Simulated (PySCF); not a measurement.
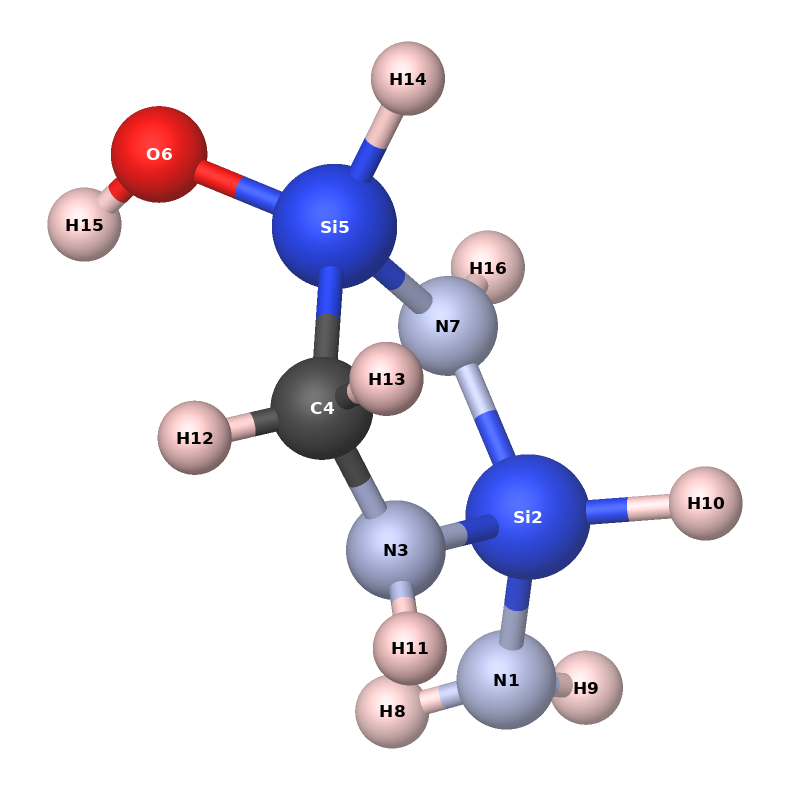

The geometry was computed by an optimisation with GFN2-xTB. No frequency run is at hand to confirm it as a minimum. Electric field gradients from the ground-state density, B3LYP/pcJ-1 (PySCF 2.14.0), non-relativistic apart from any core potentials.

Give the largest field-gradient component, the quadrupole coupling constant and the asymmetry for 14N at N1 (Q = 20.44 mb), 14N at N3 (Q = 20.44 mb), 17O at O6 (Q = −25.6 mb), 14N at N7 (Q = 20.44 mb), 2H at H8 (Q = 2.86 mb), 2H at H9 (Q = 2.86 mb), 2H at H10 (Q = 2.86 mb), 2H at H11 (Q = 2.86 mb).

| atom | V_zz (a.u.) | e²qQ/h (MHz) | η |
| --- | --- | --- | --- |
| N1 | −0.897 | −4.31 | 0.40 |
| N3 | −1.049 | −5.04 | 0.46 |
| O6 | 1.506 | −9.06 | 0.40 |
| N7 | −0.651 | −3.13 | 0.68 |
| H8 | 0.415 | 0.279 | 0.16 |
| H9 | 0.421 | 0.283 | 0.17 |
| H10 | 0.154 | 0.103 | 0.03 |
| H11 | 0.412 | 0.277 | 0.18 |

The geometry is semi-empirical. Around Si such bond lengths and angles can be off by a tenth of an ångström or more and by several degrees, and values that hang on the shape move with them.

The B3LYP/pcJ-1 indirect spin-spin coupling run behind this (16 atoms in its input) took 2.7 min of wall time on one thread of Arm Neoverse V1, with a peak memory of 1.2 GiB. The host was shared with other jobs.
